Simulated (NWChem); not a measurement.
Run report: CuH₂S₂, energy and gradient calculation

- system: CuH₂S₂ (Cu(SH)2), multiplicity 2, SMILES [SH][Cu][SH]
- method: HF/def2-SVP, UHF (NWChem 7.3.0)

The run did not end well. The geometry comes from this level: GFN2-xTB.

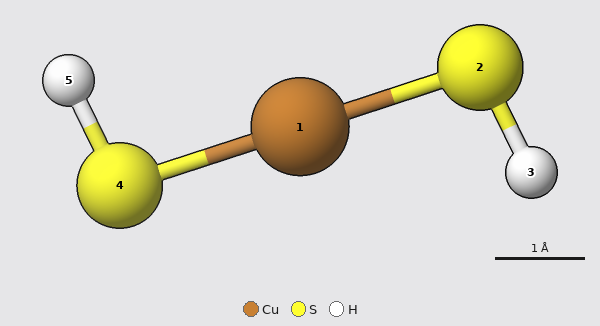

Fig. 1: The structure as given in the input (ball-and-stick view, seen on its broad side; atoms are numbered from 1 in the order of the input). Sticks mark near contacts. Bond lengths as drawn: Cu–S 2.16 Å and H–S 1.32 to 1.33 Å.

**The input**
```
start calc
title "Cu(SH)2"
memory stack 880 mb heap 220 mb global 1100 mb
geometry units angstrom noautosym nocenter noautoz
   Cu       0.002730      -0.001310       0.000490
   S       -0.039620       0.032140       2.155150
   H        1.176740       0.516730       2.354720
   S        0.039990      -0.034020      -2.155650
   H       -1.179840      -0.513540      -2.354710
end
basis spherical bse
   * library def2-SVP
end
scf
   doublet
   uhf
   thresh 1e-08
   maxiter 80
   noprint "final vectors analysis"
end
task scf gradient
```

Hardware: 1 thread of AMD EPYC (Zen 5), 16 GiB of memory available, shared host.

Launch command:
```bash
nwchem calc.nw > calc.out
```

**Log**
```
Northwest Computational Chemistry Package (NWChem) 7.3.0
             --------------------------------------------------------

           Job information
           ---------------

    nwchem branch   = 7.3.0
    use scalapack   = T
    input           = calc.nw
    prefix          = calc.
    data base       = ./calc.db
    status          = startup
    nproc           =        1

           Memory information
           ------------------

    heap     =     28835838 doubles =      220.0 Mbytes
    stack    =    115343355 doubles =      880.0 Mbytes
    global   =    144179200 doubles =     1100.0 Mbytes (distinct from heap & stack)
    total    =    288358393 doubles =     2200.0 Mbytes
    verify   = yes
    hardfail = no

           Directory information
           ---------------------

  0 permanent = .
  0 scratch   = .

                                NWChem Input Module
                                -------------------

                                      Cu(SH)2
                                      -------

 Scaling coordinates for geometry "geometry" by  1.889725989
 (inverse scale =  0.529177249)

                             Geometry "geometry" -> ""
                             -------------------------

 Output coordinates in angstroms (scale by  1.889725989 to convert to a.u.)

  No.       Tag          Charge          X              Y              Z
 ---- ---------------- ---------- -------------- -------------- --------------
    1 Cu                  29.0000     0.00273000    -0.00131000     0.00049000
    2 S                   16.0000    -0.03962000     0.03214000     2.15515000
    3 H                    1.0000     1.17674000     0.51673000     2.35472000
    4 S                   16.0000     0.03999000    -0.03402000    -2.15565000
    5 H                    1.0000    -1.17984000    -0.51354000    -2.35471000

      Atomic Mass
      -----------

      Cu                62.929800
      S                 31.972070
      H                  1.007825

 Effective nuclear repulsion energy (a.u.)     287.1189856411

            Nuclear Dipole moment (a.u.)
            ----------------------------
        X                 Y               Z
 ---------------- ---------------- ----------------
     0.1549386338    -0.1226054221     0.0117540956

            XYZ format geometry
            -------------------
     5
 geometry
 Cu                    0.00273000    -0.00131000     0.00049000
 S                    -0.03962000     0.03214000     2.15515000
 H                     1.17674000     0.51673000     2.35472000
 S                     0.03999000    -0.03402000    -2.15565000
 H                    -1.17984000    -0.51354000    -2.35471000

 ==============================================================================
                                internuclear distances
 ------------------------------------------------------------------------------
       center one      |      center two      | atomic units |  angstroms
 ------------------------------------------------------------------------------
    2 S                |   1 Cu               |     4.07299  |     2.15534
    3 H                |   2 S                |     2.50286  |     1.32446
    4 S                |   1 Cu               |     4.07559  |     2.15671
    5 H                |   4 S                |     2.50526  |     1.32573
 ------------------------------------------------------------------------------
                         number of included internuclear distances:          4
 ==============================================================================

 ==============================================================================
                                 internuclear angles
 ------------------------------------------------------------------------------
        center 1       |       center 2       |       center 3       |  degrees
 ------------------------------------------------------------------------------
    2 S                |   1 Cu               |   4 S                |   179.86
    1 Cu               |   2 S                |   3 H                |    97.95
    1 Cu               |   4 S                |   5 H                |    98.03
 ------------------------------------------------------------------------------
                            number of included internuclear angles:          3
 ==============================================================================

 Summary of "ao basis" -> "" (spherical)
 ------------------------------------------------------------------------------
       Tag                 Description            Shells   Functions and Types
 ---------------- ------------------------------  ------  ---------------------
 *                          def2-SVP                  on all atoms

                      Basis "ao basis" -> "ao basis" (spherical)
                      -----
  [basis functions not shown]

 Summary of "ao basis" -> "ao basis" (spherical)
 ------------------------------------------------------------------------------
       Tag                 Description            Shells   Functions and Types
 ---------------- ------------------------------  ------  ---------------------
 Cu                         def2-SVP                11       31   5s3p2d1f
 S                          def2-SVP                 8       18   4s3p1d
 H                          def2-SVP                 3        5   2s1p

                                 NWChem SCF Module
                                 -----------------

                                      Cu(SH)2

  ao basis        = "ao basis"
  functions       =    77
  atoms           =     5
  alpha electrons =    32
  beta  electrons =    31
  charge          =   0.00
  wavefunction    = UHF
  input vectors   = atomic
  output vectors  = ./calc.movecs
  use symmetry    = F
  symmetry adapt  = F

 Summary of "ao basis" -> "ao basis" (spherical)
 ------------------------------------------------------------------------------
       Tag                 Description            Shells   Functions and Types
 ---------------- ------------------------------  ------  ---------------------
 Cu                         def2-SVP                11       31   5s3p2d1f
 S                          def2-SVP                 8       18   4s3p1d
 H                          def2-SVP                 3        5   2s1p

 Forming initial guess at       0.0s

      Superposition of Atomic Density Guess
      -------------------------------------

 Sum of atomic energies:       -2434.37842088

      Non-variational initial energy
      ------------------------------

 Total energy =   -2434.659290
 1-e energy   =   -3954.638645
 2-e energy   =    1232.860369
 HOMO         =      -0.309785
 LUMO         =      -0.010465

 Starting SCF solution at       0.2s

 ----------------------------------------------
         Quadratically convergent UHF

 Convergence threshold     :          1.000E-08
 Maximum no. of iterations :           80
 Integral*density screening:          1.000E-10
 ----------------------------------------------

              iter       energy          gnorm     gmax       time
             ----- ------------------- --------- --------- --------
                 1    -2434.5259772678  1.16D+00  3.03D-01      0.6
                 2    -2434.6518123699  3.24D-01  7.00D-02      1.7
                 3    -2434.6771073867  2.81D-02  1.50D-02      2.9
  ga_iter_lsolve: convergence stagnant ... aborting solve

 Disabled NR: increased maxiter to  90

                 4    -2434.6790338366  1.41D-01  3.34D-02      4.6
                 5    -2434.6931712704  2.94D-01  6.74D-02      6.4
                 6    -2434.6949370778  3.05D-01  8.23D-02      8.9
                 7    -2434.7235690659  1.62D-01  5.05D-02      9.6
                 8    -2434.7297318686  7.78D-02  2.11D-02     10.3
                 9    -2434.7310374727  3.63D-02  8.61D-03     10.7
                10    -2434.7312838065  1.10D-02  3.43D-03     11.0
                11    -2434.7313343723  7.81D-03  2.14D-03     11.7
                12    -2434.7313417851  2.90D-03  7.49D-04     12.1
                13    -2434.7313430715  1.01D-03  2.65D-04     12.5
                14    -2434.7313433290  6.63D-04  2.39D-04     13.2
                15    -2434.7313434398  4.30D-04  2.31D-04     13.9
                16    -2434.7313435219  5.78D-04  2.14D-04     14.6
                17    -2434.7313438886  7.19D-04  2.57D-04     15.3
                18    -2434.7313442388  6.35D-04  1.48D-04     16.0
                19    -2434.7313443178  2.51D-04  6.13D-05     16.7
                20    -2434.7313443299  9.06D-05  2.29D-05     17.1
                21    -2434.7313443315  4.31D-05  9.63D-06     17.4
                22    -2434.7313443321  3.22D-05  8.80D-06     18.1
                23    -2434.7313443322  1.12D-05  6.10D-06     18.5
                24    -2434.7313443323  1.31D-05  5.77D-06     19.6
                25    -2434.7313443324  1.54D-05  5.04D-06     20.6
                26    -2434.7313443326  2.17D-05  5.06D-06     22.1
                27    -2434.7313443328  2.10D-05  5.40D-06     22.8
                28    -2434.7313443329  1.22D-05  2.11D-06     23.5
                29    -2434.7313443329  3.68D-06  9.69D-07     24.2
                30    -2434.7313443329  1.81D-06  2.78D-07     24.9
                31    -2434.7313443329  4.65D-07  1.22D-07     25.3
                32    -2434.7313443329  4.22D-07  1.19D-07     26.0
                33    -2434.7313443329  3.25D-07  1.14D-07     26.7
                34    -2434.7313443329  3.48D-07  1.00D-07     27.8
                35    -2434.7313443329  5.48D-07  1.03D-07     29.2
                36    -2434.7313443329  6.30D-07  1.00D-07     30.6
                37    -2434.7313443329  3.06D-07  5.24D-08     31.3
                38    -2434.7313443329  2.22D-07  5.80D-08     32.1
                39    -2434.7313443329  4.84D-07  7.63D-08     33.5
                40    -2434.7313443329  1.05D-06  2.57D-07     35.3
                41    -2434.7313443329  3.47D-06  4.87D-07     37.1
                42    -2434.7313458323  9.90D-03  5.57D-03     43.8
                43    -2434.7313458323  9.91D-03  5.58D-03     47.4
                44    -2434.7313575656  1.89D-02  1.12D-02     48.8
                45    -2434.7313793372  2.75D-02  1.54D-02     49.2
                46    -2434.7314786273  3.30D-02  1.64D-02     50.6
                47    -2434.7317848000  5.14D-02  2.50D-02     51.7
                48    -2434.7320630687  5.44D-02  3.06D-02     52.7
                49    -2434.7323802962  2.61D-02  1.33D-02     53.5
                50    -2434.7325570996  2.93D-02  9.21D-03     54.2
                51    -2434.7327720532  4.66D-02  2.02D-02     54.9
                52    -2434.7330417122  2.97D-02  1.25D-02     55.6
                53    -2434.7331800362  1.60D-02  7.91D-03     56.3
                54    -2434.7332175038  5.82D-03  1.79D-03     57.0
                55    -2434.7332229602  3.16D-03  1.67D-03     57.8
                56    -2434.7332249111  2.30D-03  6.05D-04     58.5
                57    -2434.7332267483  3.49D-03  1.57D-03     59.2
                58    -2434.7332309129  4.22D-03  9.54D-04     59.9
                59    -2434.7332356713  3.73D-03  1.82D-03     60.6
                60    -2434.7332380325  1.57D-03  5.45D-04     61.3
                61    -2434.7332385257  9.27D-04  3.59D-04     62.1
                62    -2434.7332386822  5.90D-04  2.17D-04     62.8
                63    -2434.7332388253  8.25D-04  1.81D-04     63.5
                64    -2434.7332391585  1.46D-03  6.15D-04     64.2
                65    -2434.7332396304  1.29D-03  4.12D-04     64.9
                66    -2434.7332399158  6.67D-04  3.01D-04     65.6
                67    -2434.7332399912  3.44D-04  1.01D-04     66.4
                68    -2434.7332400423  4.74D-04  2.26D-04     67.1
                69    -2434.7332401780  7.77D-04  2.72D-04     67.8
                70    -2434.7332406254  1.45D-03  4.98D-04     68.5
                71    -2434.7332412406  1.52D-03  3.21D-04     69.2
                72    -2434.7332417926  1.10D-03  5.73D-04     69.9
                73    -2434.7332419636  5.16D-04  1.75D-04     70.6
                74    -2434.7332420164  3.83D-04  1.29D-04     71.4
                75    -2434.7332420515  3.91D-04  1.40D-04     72.1
                76    -2434.7332420999  4.92D-04  1.66D-04     72.8
                77    -2434.7332421909  5.73D-04  2.59D-04     73.5
                78    -2434.7332422525  3.00D-04  9.75D-05     74.2
                79    -2434.7332422631  1.28D-04  3.53D-05     74.6
                80    -2434.7332422657  6.68D-05  1.71D-05     75.3
                81    -2434.7332422663  3.92D-05  1.30D-05     75.7
                82    -2434.7332422668  4.37D-05  1.62D-05     76.7
                83    -2434.7332422675  4.59D-05  1.50D-05     78.2
                84    -2434.7332422686  4.91D-05  1.77D-05     79.2
                85    -2434.7332422692  3.70D-05  1.58D-05     80.0
                86    -2434.7332422693  1.61D-05  4.75D-06     80.7
                87    -2434.7332422694  9.73D-06  3.90D-06     81.0
                88    -2434.7332422694  7.98D-06  2.78D-06     81.8
                89    -2434.7332422695  9.40D-06  3.28D-06     82.8
                90    -2434.7332422695  2.91D-05  1.52D-05     84.6

      Calculation failed to converge
      ------------------------------

       Final UHF  results
       ------------------

         Total SCF energy =  -2434.733242269506
      One electron energy =  -3955.705655993823
      Two electron energy =   1233.853428083187
 Nuclear repulsion energy =    287.118985641130

                       Sz =      0.5000
                 Sz(Sz+1) =      0.7500
                      S^2 =      0.7580

        Time for solution =     84.4s

          Final alpha eigenvalues
          -----------------------

              1
    1 -329.1301
    2  -91.8910
    3  -91.8909
    4  -41.1957
    5  -36.0315
    6  -35.9937
    7  -35.9872
    8   -8.9285
    9   -8.9284
   10   -6.6165
   11   -6.6164
   12   -6.6149
   13   -6.6148
   14   -6.6132
   15   -6.6132
   16   -5.3781
   17   -3.7473
   18   -3.6670
   19   -3.6545
   20   -0.9695
   21   -0.9316
   22   -0.8691
   23   -0.8441
   24   -0.8371
   25   -0.8052
   26   -0.8050
   27   -0.5332
   28   -0.5328
   29   -0.4349
   30   -0.3956
   31   -0.3782
   32   -0.3568
   33    0.0474
   34    0.1363
   35    0.1732
   36    0.1776
   37    0.1944
   38    0.2168
   39    0.4301
   40    0.5227
   41    0.6128
   42    0.6289

          Final beta eigenvalues
          ----------------------

              1
    1 -329.1290
    2  -91.8913
    3  -91.8913
    4  -41.1567
    5  -35.9673
    6  -35.9669
    7  -35.9657
    8   -8.9289
    9   -8.9288
   10   -6.6168
   11   -6.6168
   12   -6.6160
   13   -6.6160
   14   -6.6137
   15   -6.6137
   16   -5.2797
   17   -3.5987
   18   -3.5880
   19   -3.5317
   20   -0.9446
   21   -0.9343
   22   -0.8163
   23   -0.8053
   24   -0.7548
   25   -0.7544
   26   -0.5472
   27   -0.5334
   28   -0.4487
   29   -0.4011
   30   -0.3775
   31   -0.3580
   32    0.0140
   33    0.1328
   34    0.1496
   35    0.1923
   36    0.1967
   37    0.2137
   38    0.2348
   39    0.4350
   40    0.5306
   41    0.6125
   42    0.6302

 center of mass
 --------------
 x =   0.00264647 y =  -0.00204281 z =   0.00021787

 moments of inertia (a.u.)
 ------------------
        1102.921302659076          -4.068197922468          -0.380047371362
          -4.068197922468        1111.117352654932         -25.012534068313
          -0.380047371362         -25.012534068313          12.516132850410

  Mulliken analysis of the total density
  --------------------------------------

    Atom       Charge   Shell Charges
 -----------   ------   -------------------------------------------------------
    1 Cu  29    28.36   2.00  2.00  2.00  0.72 -0.11  6.00  6.01  0.63  7.71  1.40  0.00
    2 S   16    16.38   2.00  1.99  1.14  0.69  5.94  1.76  2.82  0.04
    3 H    1     0.94   0.71  0.19  0.04
    4 S   16    16.38   2.00  1.99  1.14  0.69  5.94  1.76  2.82  0.04
    5 H    1     0.94   0.71  0.19  0.03

  Mulliken analysis of the alpha density
  --------------------------------------

    Atom       Charge   Shell Charges
 -----------   ------   -------------------------------------------------------
    1 Cu  29    14.71   1.00  1.00  1.00  0.42 -0.06  3.00  3.01  0.33  4.28  0.73  0.00
    2 S   16     8.18   1.00  1.00  0.57  0.34  2.97  0.87  1.41  0.02
    3 H    1     0.47   0.36  0.09  0.02
    4 S   16     8.18   1.00  1.00  0.57  0.34  2.97  0.87  1.41  0.02
    5 H    1     0.47   0.36  0.09  0.02

   Mulliken analysis of the beta density
   -------------------------------------

    Atom       Charge   Shell Charges
 -----------   ------   -------------------------------------------------------
    1 Cu  29    13.65   1.00  1.00  1.00  0.29 -0.05  3.00  3.01  0.30  3.43  0.67  0.00
    2 S   16     8.20   1.00  1.00  0.57  0.34  2.97  0.89  1.41  0.02
    3 H    1     0.47   0.36  0.09  0.02
    4 S   16     8.20   1.00  1.00  0.57  0.34  2.97  0.89  1.41  0.02
    5 H    1     0.47   0.36  0.09  0.02

   Mulliken analysis of the spin density
   -------------------------------------

    Atom       Charge   Shell Charges
 -----------   ------   -------------------------------------------------------
    1 Cu  29     1.05   0.00  0.00  0.00  0.13 -0.01 -0.00  0.00  0.02  0.85  0.06 -0.00
    2 S   16    -0.02  -0.00 -0.00 -0.00  0.00 -0.00 -0.02 -0.01 -0.00
    3 H    1    -0.00  -0.00 -0.00  0.00
    4 S   16    -0.03  -0.00 -0.00 -0.00  0.00 -0.00 -0.02 -0.01 -0.00
    5 H    1    -0.00  -0.00 -0.00  0.00

       Multipole analysis of the density wrt the origin
       ------------------------------------------------

     L   x y z        total         alpha         beta         nuclear
     -   - - -        -----         -----         ----         -------
     0   0 0 0      0.000000    -32.000000    -31.000000     63.000000

     1   1 0 0      0.003453     -0.078362     -0.073123      0.154939
     1   0 1 0      0.000896      0.063106      0.060396     -0.122605
     1   0 0 1      0.002735     -0.005073     -0.003946      0.011754

     2   2 0 0    -27.577884    -19.146400    -18.529236     10.097751
     2   1 1 0      1.724639     -1.208951     -1.250649      4.184240
     2   1 0 1      3.933729     -3.030576     -3.047708     10.012012
     2   0 2 0    -31.044205    -16.885163    -16.179651      2.020610
     2   0 1 1      1.325387     -7.727256     -7.758505     16.811147
     2   0 0 2    -41.348308   -305.737855   -306.099931    570.489478

 ------------------------------------------------------------------------
 scf_gradient: scf energy failed                   0
 ------------------------------------------------------------------------
 ------------------------------------------------------------------------
  current input line :
    21: task scf gradient
 ------------------------------------------------------------------------
 ------------------------------------------------------------------------
 This type of error is most commonly associated with calculations not reaching convergence criteria
 ------------------------------------------------------------------------

0:scf_gradient: scf energy failed:Received an Error in Communication
  Errorcode: -1
```

**What the run reported**

| quantity | value |
| --- | --- |
| outcome | not converged |
| basis functions | 77 |
| wall time | 85 s |
| peak memory | 0.1 GiB |

**What went wrong**

The run did not converge. Its last values are not results. Notes on the run: scf_gradient: scf energy failed.
